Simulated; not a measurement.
# AlSi2: the cost of one run

Program: an electronic-structure code. Level of theory: DFT PBE, scalar-relativistic, plane waves, PAW. These are calculated values, not measurements.

1 further run of the same task is left out (it didn't finish).

## 1. The starting structure

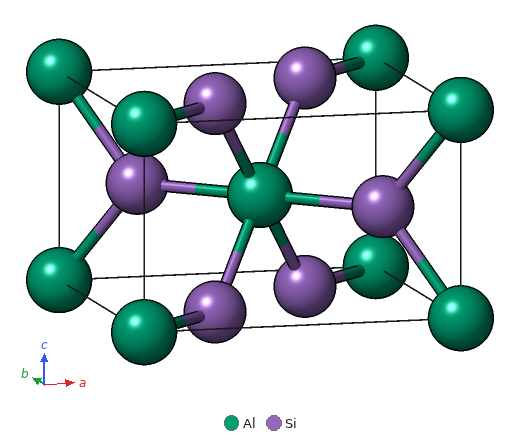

Start, viewed slightly off an axis; aluminium teal, silicon purple. Atoms on the faces are drawn again on the opposite ones.

Coordinates:

```
Al Si
1.0
     5.28869    0.00000    0.00000
     0.00000    5.28869    0.00000
     0.00000    0.00000    3.40645
Al Si
2 4
Direct
  0.00000 0.00000 0.00000
  0.50000 0.50000 0.50000
  0.30600 0.30600 0.00000
  0.19400 0.80600 0.50000
  0.69400 0.69400 0.00000
  0.80600 0.19400 0.50000
```

(A quick probe on a coarse mesh, which set the mesh and smearing, is not shown.)

## 3. A loose first relaxation

The input, input.yaml:

```yaml
crystal:
  lattice:
    - [5.288691421, 0.0, 0.0]
    - [0.0, 5.288691421, 0.0]
    - [0.0, 0.0, 3.4064514398]
  atoms:
    - { symbol: Al, position: [0.0, 0.0, 0.0] }
    - { symbol: Al, position: [0.5, 0.5, 0.5] }
    - { symbol: Si, position: [0.306, 0.306, 0.0] }
    - { symbol: Si, position: [0.194, 0.806, 0.5] }
    - { symbol: Si, position: [0.694, 0.694, 0.0] }
    - { symbol: Si, position: [0.806, 0.194, 0.5] }
basis:
  ecutwfc: 420
kpoints:
  mp_grid: { grid: [4, 4, 6] }
hamiltonian:
  xc: pbe
scf:
  occupations: { method: gaussian, width: 0.1 }
  lower_state_search: "off"
output:
  forces: true
  stress: true
  eigenvalues: true
relax:
  adjacent_minimum: "off"
  f_tol: 0.04
  max_steps: 70
  cell: { stress_tol: 0.4 }
```

Launch:

```sh
dft run input.yaml --threads 1 --pin off --max-ram 2560MiB --backend cpu --events-out ev --progress --plain --runs-dir out
```

Q: Estimate wall time and peak memory on 1 thread of Arm Neoverse V1, shared host.

About 36 s, with a peak of 0.36 GiB.
